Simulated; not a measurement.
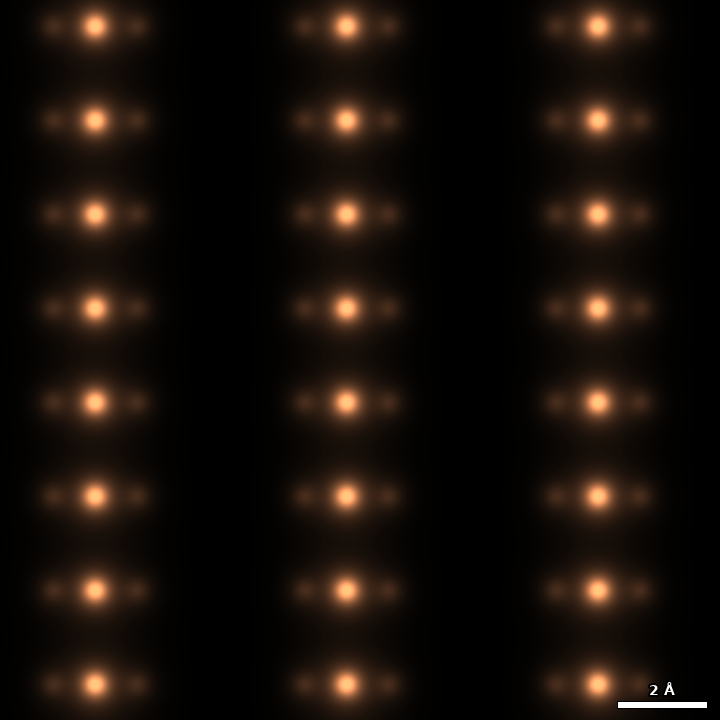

Projected-potential map of a crystal. Computed as the sum of neutral-atom potentials (tabulated electron scattering factors, B = 0.5 Å²) projected along the beam and smoothed by 0.25 Å; brighter is more positive.

### Give the net of the columns and its spacings.

The pattern repeats on a rectangular net of 2.2 × 5.8 Å.

### Which plane group does this projection have?

p2mm: mirror lines in two perpendicular directions, with twofold points where they cross.

### How many columns does the smallest repeating cell hold, and how many levels of brightness?

3 columns in the primitive cell of 12.4 Å², with 2 levels of brightness (about 100, 20 % of the brightest, counted from the darkest point).

The crystal is RaF2 (R-3m, No. 166) seen along [210]. Structure: the end point of a relaxation at fixed volume with DFT PBEsol, scalar-relativistic, plane waves, PAW; the starting structure was generated, so it need not be a known form of this composition.

Cost: the PBEsol fixed-volume relaxation behind this (3 atoms in its input) took 11 s (wall time) on 4 threads (processor not recorded). The program was a development build.
